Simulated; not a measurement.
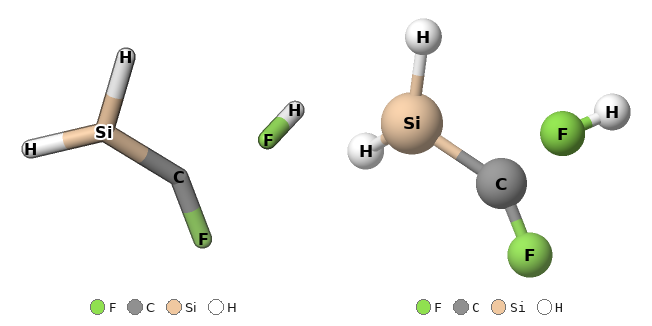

Source: calculation with the program.

The same structure drawn twice, from different directions.

The species has charge +1 and is a spin singlet.

Q: Give the formula.

A: CH3F2Si(+), 7 atoms: 1 carbon, 3 hydrogen, 2 fluorine and 1 silicon. Judged by distances it falls into 2 fragments: HF, CH2FSi.

Q: How many bonds of each kind are drawn?

A: 2 Si–H, 1 C–F, 1 F–H, 1 C–Si. Sticks follow a distance rule.

Q: Give the symmetry (Schoenflies symbol).

A: C1.

Q: How many atoms are distinct by symmetry?

A: 7: 1 F, 1 C, 1 F, 1 Si, 1 H, 1 H, 1 H.

Run time: the run behind this (7 atoms in its input) needed 30 s on 2 threads of Arm Neoverse V2. The host was shared, and the program was a development build.
